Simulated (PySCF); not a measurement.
# NMR shielding calculation of C₃H₂F₂O₂Si

- system: C₃H₂F₂O₂Si, SMILES O=CC1=C[Si](F)(F)O1
- method: GIAO KT2/pcSseg-1 NMR shielding, non-relativistic, gas phase (PySCF 2.14.0)

The geometry comes from this level: PBE0-D3(BJ)/def2-SVP. Figures and captions count atoms from 1; the log counts them from 0 in places.

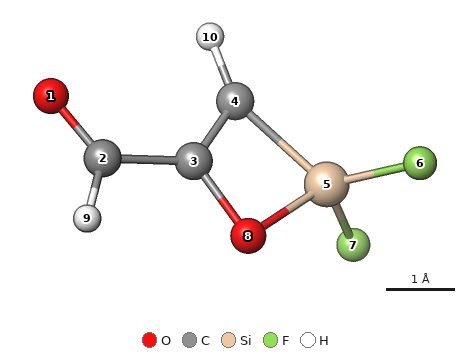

*The structure as given in the input (ball-and-stick view, seen at a tilt; atoms are numbered from 1 in the order of the input).*

Bond lengths as drawn: C–C 1.35 to 1.49 Å, C–H 1.09 to 1.12 Å, C–O 1.20 to 1.38 Å, C–Si 1.82 Å, F–Si 1.60 Å and O–Si 1.71 Å.

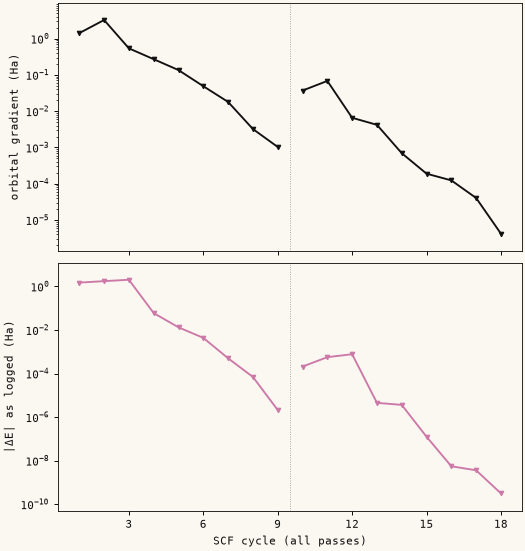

*Convergence of the self-consistent field: orbital gradient and size of the energy change against the SCF cycle. The dotted line marks the change from a coarse to the final integration grid.*

The first 9 cycles use a coarse grid, the final grid takes over at cycle 10, and the field converges after 18 cycles in all.

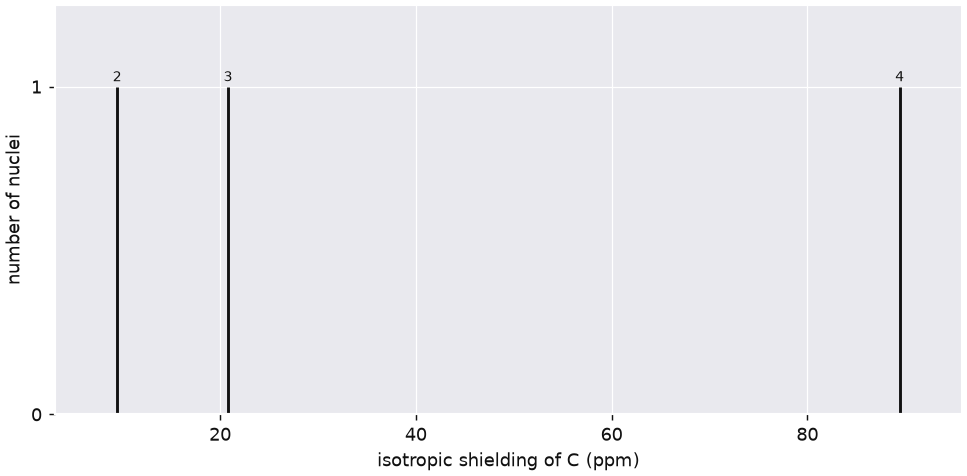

*Isotropic shieldings of the carbon nuclei in this fixed geometry, labelled by atom number; shielding grows to the right, so chemical shift grows to the left.*

The least shielded is C2 (9.5 ppm), the most shielded C4 (89.4 ppm).

The input and output of the run follow.

### The input
```
{"job": {"kind": "nmr", "xc": "KT2", "basis": "pcSseg-1", "pop": false}, "charge": 0, "multiplicity": 1}
O      2.145640     1.766753    -0.281354
C      1.721135     0.708951    -0.656941
C      0.428457     0.149881    -0.167541
C     -0.472988     0.644013     0.713393
Si    -1.360642    -0.895318     0.316027
F     -2.718183    -0.880152    -0.526271
F     -1.522491    -2.075597     1.380753
O      0.027091    -1.076817    -0.669431
H      2.250280     0.061829    -1.396378
H     -0.442364     1.577866     1.266819
```

The first line tells a small driver script what to run in PySCF; the rest is the geometry in Å.

Run as:
```bash
OMP_NUM_THREADS=1 python <driver script> task.json out
```

### What the program printed
```
coarse grid: 10472 points
cycle   1  E = -763.9855122241  dE =  1.490e+00  |g| = 1.412e+00  |ddm| = 3.245e+00
cycle   2  E = -762.2421979821  dE =  1.743e+00  |g| = 3.248e+00  |ddm| = 4.924e+00
cycle   3  E = -764.2591008864  dE = -2.017e+00  |g| = 5.378e-01  |ddm| = 4.385e+00
cycle   4  E = -764.3185629041  dE = -5.946e-02  |g| = 2.704e-01  |ddm| = 7.462e-01
cycle   5  E = -764.3317413683  dE = -1.318e-02  |g| = 1.354e-01  |ddm| = 3.207e-01
cycle   6  E = -764.3360707313  dE = -4.329e-03  |g| = 4.872e-02  |ddm| = 1.544e-01
cycle   7  E = -764.3365702972  dE = -4.996e-04  |g| = 1.795e-02  |ddm| = 5.481e-02
cycle   8  E = -764.3366397893  dE = -6.949e-05  |g| = 3.218e-03  |ddm| = 1.788e-02
cycle   9  E = -764.3366418992  dE = -2.110e-06  |g| = 1.031e-03  |ddm| = 3.465e-03
final grid: 101920 points
cycle  10  E = -764.5233451106  dE = -2.084e-04  |g| = 3.692e-02  |ddm| = 5.374e-02
cycle  11  E = -764.5227833296  dE =  5.618e-04  |g| = 6.807e-02  |ddm| = 6.449e-02
cycle  12  E = -764.5235517023  dE = -7.684e-04  |g| = 6.567e-03  |ddm| = 4.476e-02
cycle  13  E = -764.5235561984  dE = -4.496e-06  |g| = 4.200e-03  |ddm| = 9.335e-03
cycle  14  E = -764.5235598137  dE = -3.615e-06  |g| = 6.952e-04  |ddm| = 3.720e-03
cycle  15  E = -764.5235599385  dE = -1.248e-07  |g| = 1.894e-04  |ddm| = 8.869e-04
cycle  16  E = -764.5235599440  dE = -5.494e-09  |g| = 1.237e-04  |ddm| = 2.699e-04
cycle  17  E = -764.5235599476  dE = -3.585e-09  |g| = 4.046e-05  |ddm| = 1.239e-04
cycle  18  E = -764.5235599479  dE = -3.101e-10  |g| = 4.203e-06  |ddm| = 3.156e-05
converged SCF energy = -764.5235599479

GIAO shielding tensors (ppm)
atom      isotropic    diamagn.    paramagn.     s11        s22        s33       span
  0 O     -345.468     399.169    -744.636   -977.528   -424.321    365.445   1342.973
  1 C        9.483     245.476    -235.993    -69.567     13.858     84.157    153.724
  2 C       20.808     262.241    -241.432    -82.435     40.634    104.227    186.662
  3 C       89.433     258.329    -168.896     15.702    106.978    145.618    129.916
  4 Si     413.554     881.221    -467.667    384.629    423.923    432.110     47.480
  5 F      302.235     468.679    -166.444    241.669    268.697    396.339    154.670
  6 F      300.935     468.653    -167.718    241.943    266.261    394.600    152.657
  7 O      149.017     400.098    -251.081     71.727    146.048    229.276    157.549
  8 H       21.788      26.646      -4.858     19.811     21.428     24.125      4.315
  9 H       25.766      32.224      -6.457     24.196     24.514     28.589      4.393
```

### Key numbers

```tsv
quantity	value
outcome	converged
total energy	−764.523560 hartree
HOMO	−6.82 eV
LUMO	−3.86 eV
dipole moment	0.29 D
isotropic shielding, O	−345.5 to 149.0 ppm
isotropic shielding, C	9.5 to 89.4 ppm
isotropic shielding, Si	413.6 ppm
isotropic shielding, F	300.9 to 302.2 ppm
isotropic shielding, H	21.8 to 25.8 ppm
hardware	1 CPU thread, shared host
wall time	29 s
peak memory	0.76 GiB
```

Hardware: one thread of Intel Xeon Platinum 8175M. The machine was shared with other jobs.
